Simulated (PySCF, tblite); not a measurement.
# CH₆NO₂+, an ion with solvent molecules as drawn: NMR shifts, interaction energy, spin-spin couplings and electronic excitations, part 3 of 3

tblite 0.8.0 and PySCF 2.14.0. Atoms count from 0, parts from 1. Earlier steps stand in the parts before.

### 7 J couplings: B3LYP/pcJ-1

Job settings and geometry (Å):

```
{"job": {"kind": "j", "xc": "B3LYP", "basis": "pcJ-1"}, "charge": 1, "multiplicity": 1, "parts": [{"atoms": "0-3", "charge": 1, "multiplicity": 1}, {"atoms": "4-9", "charge": 0, "multiplicity": 1}]}
O      0.762556     0.160499    -0.178718
H      1.013490    -0.479965    -0.854605
H     -0.626130     0.365458     0.218742
H      1.407564     0.877053    -0.203415
N     -3.035615     0.110162     2.208935
C     -1.842042     0.033239     1.696841
O     -1.604189     0.477764     0.537219
H     -3.799720     0.528030     1.683761
H     -3.230294    -0.243235     3.138627
H     -1.047153    -0.426895     2.300382
```

Level: B3LYP/pcJ-1 indirect spin-spin coupling, non-relativistic, gas phase.

The log of the run:

```text
coarse grid: 8040 points
cycle   1  E = -246.5476492870  dE =  7.630e-01  |g| = 8.435e-01  |ddm| = 2.183e+00
cycle   2  E = -246.3206555024  dE =  2.270e-01  |g| = 1.408e+00  |ddm| = 1.176e+00
cycle   3  E = -246.6585095005  dE = -3.379e-01  |g| = 2.119e-01  |ddm| = 8.401e-01
cycle   4  E = -246.6659397162  dE = -7.430e-03  |g| = 7.512e-02  |ddm| = 1.466e-01
cycle   5  E = -246.6669156040  dE = -9.759e-04  |g| = 1.141e-02  |ddm| = 4.091e-02
cycle   6  E = -246.6669390895  dE = -2.349e-05  |g| = 4.761e-03  |ddm| = 8.544e-03
cycle   7  E = -246.6669433163  dE = -4.227e-06  |g| = 1.136e-03  |ddm| = 2.778e-03
final grid: 76848 points
cycle   8  E = -246.7100261361  dE = -1.144e-04  |g| = 5.836e-03  |ddm| = 1.066e-02
cycle   9  E = -246.7100159009  dE =  1.024e-05  |g| = 9.351e-03  |ddm| = 7.158e-03
cycle  10  E = -246.7100311486  dE = -1.525e-05  |g| = 1.340e-03  |ddm| = 5.197e-03
cycle  11  E = -246.7100314295  dE = -2.808e-07  |g| = 6.458e-04  |ddm| = 1.113e-03
cycle  12  E = -246.7100314961  dE = -6.668e-08  |g| = 1.116e-04  |ddm| = 3.487e-04
cycle  13  E = -246.7100314983  dE = -2.174e-09  |g| = 1.976e-05  |ddm| = 6.698e-05
cycle  14  E = -246.7100314984  dE = -7.736e-11  |g| = 3.345e-06  |ddm| = 1.390e-05
converged SCF energy = -246.7100314984

Indirect spin-spin couplings (Hz)
  i      j    bonds     total        FC       PSO       DSO        SD
  0 O    1 H    1    -98.893   -88.447   -10.238    -0.135    -0.074
  0 O    2 H   99      2.369     1.784     1.480    -0.709    -0.184
  0 O    3 H    1    -98.832   -88.379   -10.244    -0.134    -0.074
  0 O    4 N   99      0.705     0.692     0.023    -0.013     0.003
  0 O    5 C   99      0.616     0.619    -0.028     0.004     0.021
  0 O    6 O   99     18.950    19.200    -0.525     0.011     0.263
  0 O    8 H   99     -0.950    -0.984    -0.088     0.126    -0.003
  1 H    2 H   99      0.279     0.503     1.911    -2.134         -
  1 H    3 H    2     -7.368    -8.013     7.955    -7.311         -
  1 H    5 C   99     -0.214    -0.114     0.244    -0.326    -0.019
  1 H    6 O   99     -0.672    -0.725    -0.053     0.184    -0.078
  2 H    3 H   99      0.280     0.500     1.955    -2.175         -
  2 H    4 N    3     -5.616    -5.674    -0.307     0.321     0.044
  2 H    5 C    2     -0.854     1.102    -1.186    -0.612    -0.158
  2 H    6 O    1    -83.529   -80.155    -2.834    -0.508    -0.032
  2 H    7 H    4     -0.363    -0.195     2.548    -2.716         -
  2 H    8 H    4      3.212     3.350     2.481    -2.619         -
  2 H    9 H    3      6.434     6.786    -0.454     0.102         -
  3 H    5 C   99     -0.218    -0.115     0.235    -0.318    -0.020
  3 H    6 O   99     -0.805    -0.853    -0.058     0.190    -0.085
  4 N    5 C    1    -25.422   -29.847     5.285    -0.083    -0.777
  4 N    6 O    2      5.476     5.960    -1.762    -0.020     1.299
  4 N    7 H    1   -100.064   -97.910    -1.626    -0.270    -0.258
  4 N    8 H    1   -104.493  -102.272    -1.687    -0.250    -0.284
  4 N    9 H    2     -8.968    -9.588     0.391     0.210     0.019
  5 C    6 O    1     19.187     7.643    11.501    -0.097     0.140
  5 C    7 H    2     -4.315    -2.392    -0.915    -0.757    -0.250
  5 C    8 H    2      6.580     8.549    -1.025    -0.738    -0.206
  5 C    9 H    1    212.502   211.549    -0.734     1.038     0.649
  6 O    7 H    3     -0.154    -1.405     0.922     0.059     0.270
  6 O    8 H    3     -7.791    -8.469     0.195     0.459     0.023
  6 O    9 H    2      0.148    -0.894     0.706     0.356    -0.020
  7 H    8 H    2      1.335     1.013     6.274    -5.952         -
  7 H    9 H    3     16.324    16.708     3.832    -4.216         -

== part 1 alone, relaxed ==
coarse grid: 2952 points
cycle   1  E = -76.6726033340  dE =  3.733e-01  |g| = 3.731e-01  |ddm| = 1.099e+00
cycle   2  E = -76.6663534125  dE =  6.250e-03  |g| = 4.290e-01  |ddm| = 2.987e-01
cycle   3  E = -76.6940810048  dE = -2.773e-02  |g| = 4.607e-02  |ddm| = 1.704e-01
cycle   4  E = -76.6944114841  dE = -3.305e-04  |g| = 4.203e-03  |ddm| = 1.896e-02
cycle   5  E = -76.6944136495  dE = -2.165e-06  |g| = 2.843e-04  |ddm| = 1.704e-03
final grid: 27328 points
cycle   6  E = -76.7078310526  dE = -4.707e-05  |g| = 2.919e-03  |ddm| = 5.919e-03
cycle   7  E = -76.7078300994  dE =  9.532e-07  |g| = 3.848e-03  |ddm| = 2.457e-03
cycle   8  E = -76.7078323403  dE = -2.241e-06  |g| = 9.156e-05  |ddm| = 1.384e-03
cycle   9  E = -76.7078323409  dE = -5.835e-10  |g| = 1.184e-05  |ddm| = 2.819e-05
converged SCF energy = -76.7078323409

Indirect spin-spin couplings (Hz)
  i      j    bonds     total        FC       PSO       DSO        SD
  0 O    1 H    1   -126.528  -120.474    -6.277    -0.042     0.265
  0 O    2 H    1   -126.526  -120.473    -6.277    -0.042     0.265
  0 O    3 H    1   -126.534  -120.480    -6.277    -0.042     0.265
  1 H    2 H    2     -3.095    -3.095     8.015    -8.275     0.260
  1 H    3 H    2     -3.090    -3.090     8.016    -8.276     0.260
  2 H    3 H    2     -3.091    -3.091     8.016    -8.275     0.260

== part 2 alone, relaxed ==
coarse grid: 5096 points
cycle   1  E = -169.7328832688  dE =  4.591e-01  |g| = 8.600e-01  |ddm| = 1.897e+00
cycle   2  E = -168.9367422767  dE =  7.961e-01  |g| = 2.119e+00  |ddm| = 2.712e+00
cycle   3  E = -169.8664310840  dE = -9.297e-01  |g| = 2.133e-01  |ddm| = 2.297e+00
cycle   4  E = -169.8724208316  dE = -5.990e-03  |g| = 1.393e-01  |ddm| = 1.987e-01
cycle   5  E = -169.8760500957  dE = -3.629e-03  |g| = 1.677e-02  |ddm| = 7.107e-02
cycle   6  E = -169.8761029092  dE = -5.281e-05  |g| = 6.422e-03  |ddm| = 1.247e-02
cycle   7  E = -169.8761122493  dE = -9.340e-06  |g| = 1.139e-03  |ddm| = 5.664e-03
final grid: 49528 points
cycle   8  E = -169.9064808343  dE = -5.811e-05  |g| = 7.707e-03  |ddm| = 9.062e-03
cycle   9  E = -169.9064440981  dE =  3.674e-05  |g| = 1.593e-02  |ddm| = 1.279e-02
cycle  10  E = -169.9064909627  dE = -4.686e-05  |g| = 1.477e-03  |ddm| = 9.929e-03
cycle  11  E = -169.9064913449  dE = -3.821e-07  |g| = 4.095e-04  |ddm| = 1.256e-03
cycle  12  E = -169.9064913713  dE = -2.637e-08  |g| = 1.302e-04  |ddm| = 2.445e-04
cycle  13  E = -169.9064913749  dE = -3.614e-09  |g| = 1.631e-05  |ddm| = 8.002e-05
cycle  14  E = -169.9064913749  dE = -5.625e-11  |g| = 2.020e-06  |ddm| = 1.610e-05
converged SCF energy = -169.9064913749

Indirect spin-spin couplings (Hz)
  i      j    bonds     total        FC       PSO       DSO        SD
  0 N    1 C    1    -16.158   -19.585     3.487    -0.088     0.028
  0 N    2 O    2      0.038     1.884    -2.917    -0.029     1.101
  0 N    3 H    1    -94.676   -91.856    -2.240    -0.279    -0.301
  0 N    4 H    1    -95.540   -92.461    -2.465    -0.265    -0.349
  0 N    5 H    2    -22.421   -22.883     0.310     0.156    -0.005
  1 C    2 O    1     27.354    15.761    13.689    -0.060    -2.035
  1 C    3 H    2     -1.661    -0.281    -0.559    -0.656    -0.165
  1 C    4 H    2      5.919     7.171    -0.520    -0.671    -0.060
  1 C    5 H    1    194.133   193.308    -0.517     1.072     0.269
  2 O    3 H    3      1.544    -0.658     1.629     0.145     0.428
  2 O    4 H    3     -0.825    -2.408     0.945     0.492     0.146
  2 O    5 H    2     -6.944    -8.643     1.425     0.429    -0.156
  3 H    4 H    2      6.914     6.281     6.793    -6.138    -0.022
  3 H    5 H    3     15.087    15.438     3.794    -4.126    -0.019
```

Run time: 20 s. Hardware: 1 thread of Arm Neoverse V1, shared host; peak memory 0.74 GiB.

Beyond four bonds or across contacts, the largest of 1 Hz or more: O0–O6 18.9 Hz, O0–H2 2.4 Hz.

A choice of the couplings up to four bonds, sorted by the number of bonds; isotopes 13C, 1H, 15N, 17O:

```
 pair  bonds  J (Hz)  Fermi contact (Hz)  dihedral (°)
C5–H9      1   212.5               211.5             –
N4–H8      1  -104.5              -102.3             –
N4–H7      1  -100.1               -97.9             –
O0–H1      1   -98.9               -88.4             –
O0–H3      1   -98.8               -88.4             –
H2–O6      1   -83.5               -80.2             –
N4–C5      1   -25.4               -29.8             –
C5–O6      1    19.2                 7.6             –
N4–H9      2    -9.0                -9.6             –
H1–H3      2    -7.4                -8.0             –
C5–H8      2     6.6                 8.5             –
N4–O6      2     5.5                 6.0             –
C5–H7      2    -4.3                -2.4             –
H7–H8      2     1.3                 1.0             –
H7–H9      3    16.3                16.7          -180
O6–H8      3    -7.8                -8.5          -180
H2–H9      3     6.4                 6.8             0
H2–N4      3    -5.6                -5.7          -180
H2–H8      4     3.2                 3.4             –
```

The spin-dipole term was solved for some atoms only; pairs without it lack that part.

Quadrupole couplings from the field gradients of the same density:

```
atom  isotope  eQq/h (MHz)     η
  O0      17O         11.3  0.62
  O6      17O       -7.854  0.32
  N4      14N       -2.933  0.21
```

### 8 Excited states and response: CAM-B3LYP/def2-SVPD

The job, as its differences from that of step 7:

```diff
@@ -1,2 +1,2 @@
-{"job": {"kind": "j", "xc": "B3LYP", "basis": "pcJ-1"}, "charge": 1, "multiplicity": 1, "parts": [{"atoms": "0-3", "charge": 1, "multiplicity": 1}, {"atoms": "4-9", "charge": 0, "multiplicity": 1}]}
+{"job": {"kind": "uv", "xc": "CAM-B3LYP", "basis": "def2-SVPD", "nstates": 6, "ntriplets": 2}, "charge": 1, "multiplicity": 1, "parts": [{"atoms": "0-3", "charge": 1, "multiplicity": 1}, {"atoms": "4-9", "charge": 0, "multiplicity": 1}]}
 O      0.762556     0.160499    -0.178718
```

With the program's defaults for keys left out, this is: TDDFT CAM-B3LYP/def2-SVPD, vertical, gas phase, core orbitals frozen in the response.

The log of the run:

```text
coarse grid: 8040 points
cycle   1  E = -246.2835431522  dE =  7.767e-01  |g| = 7.390e-01  |ddm| = 3.503e+00
cycle   2  E = -246.2289755464  dE =  5.457e-02  |g| = 9.494e-01  |ddm| = 1.123e+00
cycle   3  E = -246.3891315583  dE = -1.602e-01  |g| = 9.366e-02  |ddm| = 6.578e-01
cycle   4  E = -246.3902841571  dE = -1.153e-03  |g| = 5.255e-02  |ddm| = 1.084e-01
cycle   5  E = -246.3908026847  dE = -5.185e-04  |g| = 5.624e-03  |ddm| = 4.165e-02
cycle   6  E = -246.3908087068  dE = -6.022e-06  |g| = 1.522e-03  |ddm| = 7.720e-03
final grid: 76848 points
cycle   7  E = -246.4351004330  dE = -2.416e-05  |g| = 4.115e-03  |ddm| = 2.738e-02
cycle   8  E = -246.4350997093  dE =  7.237e-07  |g| = 4.765e-03  |ddm| = 7.177e-03
cycle   9  E = -246.4351038334  dE = -4.124e-06  |g| = 6.206e-04  |ddm| = 3.449e-03
cycle  10  E = -246.4351039058  dE = -7.241e-08  |g| = 1.819e-04  |ddm| = 5.720e-04
cycle  11  E = -246.4351039121  dE = -6.360e-09  |g| = 7.512e-05  |ddm| = 1.907e-04
cycle  12  E = -246.4351039132  dE = -1.086e-09  |g| = 8.938e-06  |ddm| = 6.952e-05
cycle  13  E = -246.4351039132  dE = -2.603e-11  |g| = 2.475e-06  |ddm| = 1.492e-05
converged SCF energy = -246.4351039132

Static polarisability (au): isotropic 32.494, principal 23.390 28.265 45.826

Singlet excitations
state   eV       nm        f      main configurations
  1   7.6972    161.1   0.00011   H-2->L 0.81, H-1->L 0.13
  2   8.0511    154.0   0.33876   H->L 0.96
  3   8.9378    138.7   0.00017   H-1->L 0.86, H-2->L 0.12
  4   9.0849    136.5   0.03981   H-1->L+1 0.82, H-1->L+2 0.12
  5   9.4584    131.1   0.01046   H->L+2 0.51, H->L+1 0.46
  6  10.0819    123.0   0.00668   H->L+3 0.45, H->L+2 0.23, H->L+1 0.23

Triplet excitations (Tamm-Dancoff, eV): 5.4952 7.2108

== part 1 alone, relaxed ==
coarse grid: 2952 points
cycle   1  E = -76.5903719035  dE =  3.571e-01  |g| = 2.779e-01  |ddm| = 1.574e+00
cycle   2  E = -76.6023574004  dE = -1.199e-02  |g| = 1.738e-01  |ddm| = 3.022e-01
cycle   3  E = -76.6069080264  dE = -4.551e-03  |g| = 5.773e-02  |ddm| = 1.163e-01
cycle   4  E = -76.6074627257  dE = -5.547e-04  |g| = 4.269e-03  |ddm| = 3.250e-02
cycle   5  E = -76.6074663625  dE = -3.637e-06  |g| = 3.951e-04  |ddm| = 2.780e-03
final grid: 27328 points
cycle   6  E = -76.6219577245  dE = -1.014e-05  |g| = 2.151e-03  |ddm| = 7.883e-03
cycle   7  E = -76.6219576910  dE =  3.343e-08  |g| = 2.300e-03  |ddm| = 2.351e-03
cycle   8  E = -76.6219585680  dE = -8.770e-07  |g| = 6.681e-05  |ddm| = 1.200e-03
cycle   9  E = -76.6219585698  dE = -1.750e-09  |g| = 1.244e-05  |ddm| = 8.599e-05
cycle  10  E = -76.6219585698  dE = -4.975e-11  |g| = 2.096e-06  |ddm| = 1.321e-05
converged SCF energy = -76.6219585698

Static polarisability (au): isotropic 6.476, principal 5.550 6.939 6.940

Singlet excitations
state   eV       nm        f      main configurations
  1  11.4475    108.3   0.03959   H->L 0.99
  2  13.6941     90.5   0.01065   H->L+1 0.80, H->L+2 0.15
  3  13.6942     90.5   0.01065   H->L+2 0.80, H->L+1 0.15
  4  16.3168     76.0   0.00069   H->L+4 0.94
  5  16.3168     76.0   0.00069   H->L+5 0.94
  6  16.3290     75.9   0.00009   H->L+3 0.94

Triplet excitations (Tamm-Dancoff, eV): 10.6563 13.0871

== part 2 alone, relaxed ==
coarse grid: 5096 points
cycle   1  E = -169.5461898651  dE =  4.687e-01  |g| = 8.066e-01  |ddm| = 2.885e+00
cycle   2  E = -169.2548704642  dE =  2.913e-01  |g| = 1.494e+00  |ddm| = 2.058e+00
cycle   3  E = -169.6833066668  dE = -4.284e-01  |g| = 9.022e-02  |ddm| = 1.425e+00
cycle   4  E = -169.6844212677  dE = -1.115e-03  |g| = 5.836e-02  |ddm| = 1.172e-01
cycle   5  E = -169.6851151866  dE = -6.939e-04  |g| = 5.859e-03  |ddm| = 5.044e-02
cycle   6  E = -169.6851281387  dE = -1.295e-05  |g| = 2.168e-03  |ddm| = 1.312e-02
cycle   7  E = -169.6851299688  dE = -1.830e-06  |g| = 7.871e-04  |ddm| = 5.772e-03
final grid: 49528 points
cycle   8  E = -169.7157381369  dE = -1.117e-05  |g| = 3.374e-03  |ddm| = 2.159e-02
cycle   9  E = -169.7157359735  dE =  2.163e-06  |g| = 4.927e-03  |ddm| = 5.778e-03
cycle  10  E = -169.7157405856  dE = -4.612e-06  |g| = 5.612e-04  |ddm| = 3.447e-03
cycle  11  E = -169.7157406467  dE = -6.111e-08  |g| = 1.456e-04  |ddm| = 5.314e-04
cycle  12  E = -169.7157406522  dE = -5.495e-09  |g| = 6.040e-05  |ddm| = 2.494e-04
cycle  13  E = -169.7157406531  dE = -8.901e-10  |g| = 1.123e-05  |ddm| = 7.012e-05
converged SCF energy = -169.7157406531

Static polarisability (au): isotropic 26.815, principal 19.024 26.893 34.530

Singlet excitations
state   eV       nm        f      main configurations
  1   5.6456    219.6   0.00072   H->L+1 0.98
  2   7.3086    169.6   0.00921   H->L 0.67, H-1->L+1 0.29
  3   7.3691    168.2   0.01324   H-1->L 0.96
  4   7.8764    157.4   0.18736   H->L+2 0.43, H-1->L+1 0.39, H->L 0.12
  5   8.2588    150.1   0.00265   H-1->L+2 0.90
  6   8.2642    150.0   0.21235   H->L+2 0.53, H-1->L+1 0.25, H->L 0.15

Triplet excitations (Tamm-Dancoff, eV): 5.1281 5.5175
```

It took 15 s on 1 thread of Arm Neoverse V1, shared host; peak memory 0.61 GiB.

The orbitals next to the gap, with their largest atomic shares:

```
orbital      eV                      atoms
 HOMO−3  -19.16  O0 45 %, O6 18 %, C5 10 %
 HOMO−2  -17.31  O6 50 %, O0 22 %, C5 11 %
 HOMO−1  -16.52    O0 82 %, H3 5 %, H1 5 %
   HOMO  -16.12  N4 47 %, O6 34 %, C5 11 %
   LUMO   -4.87  C5 45 %, N4 23 %, O6 20 %
 LUMO+1   -3.40  O0 32 %, C5 16 %, H3 12 %
 LUMO+2   -2.81  H8 24 %, N4 17 %, H7 12 %
```

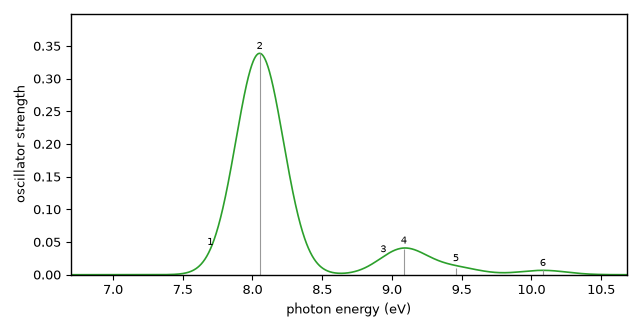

Absorption spectrum from the 6 singlet states computed; above the last one it falls off for lack of states. Lines are broadened to a width of 0.40 eV (Gaussian).

Ground-state properties from the same run:

```
           property  computed
polarisability (Å³)      4.82
 HOMO–LUMO gap (eV)     11.26
      −ε(HOMO) (eV)     16.12
```

### 9 Comparing the runs

Energies in kcal/mol, with wall time:

```
                    run  counterpoise  BSSE  electrostatic  Pauli  orbital  dispersion  time
wB97M-D3(BJ)/def2-TZVPD        -114.9  0.24         -54.65  70.53   -130.1       -0.95  59 s
 PBE0-D3(BJ)/def2-TZVPD        -117.1  0.26         -54.69  68.77   -130.8       -0.64  23 s
```

### 10 What came out

The summary covers parts 1 to 3.

| quantity | value |
| --- | --- |
| binding energy (GFN2-xTB) | -49.80 kcal/mol (rough: tight binding is poor for bare ions) |
| rotational constants (main isotopes) | 40.03, 2.59, 2.47 GHz |
| shieldings of C, H, O (PBE0/pcSseg-2) | C5 6.8, H2 13.6, H9 23.1, H8 24.4, H7 24.4, H1 28.0, H3 28.0, O6 78.4 ppm and more |
| interaction energy, counterpoise (wB97M-D3(BJ)/def2-TZVPD) | -114.9 kcal/mol |
| superposition error | 0.24 kcal/mol |
| binding energy (with deformation) | -58.29 kcal/mol |
| largest coupling of the table (B3LYP/pcJ-1) | ¹J(C,H) C5–H9, 212.5 Hz |
| lowest singlet (CAM-B3LYP/def2-SVPD) | 7.70 eV (161 nm), f = 0.000 |
| brightest single state of those computed | state 2, 8.05 eV, f = 0.339 |
| lowest triplet | 5.50 eV |
| range of the interaction energy over the runs of this table | -117.1 to -114.9 kcal/mol |

What this shows: Bonds broke on relaxing, so the results belong to the rearranged structure. New bonds formed on relaxing, so the results belong to the rearranged structure. At its xTB geometry the search ends with the contact H2···O6 (bond, 1.06 Å); 6 starts can't prove it the lowest minimum. A later relaxation moves these distances. The start of the PBE0/def2-SVPD relaxation was shaken at random by about 0.01 Å, so part of the energy gained, and of the first lengths quoted, undoes that. The optimisation took 11 steps and gained 0.077 eV; among the close pairs (by a distance rule), O0–H3 changed most, from 0.995 to 0.964 Å. At this geometry H2 has moved to O6 of another part (1.03 Å), so this energy is mostly that of cutting a chemical bond between strained fragments, not an intermolecular interaction. The parts are strongly deformed in the cluster, so the interaction energy holds bonds cut by the partition and is not to be read as the attraction of intact molecules. The interaction energy runs from -117.1 (PBE0-D3(BJ)/def2-TZVPD) to -114.9 kcal/mol (wB97M-D3(BJ)/def2-TZVPD).
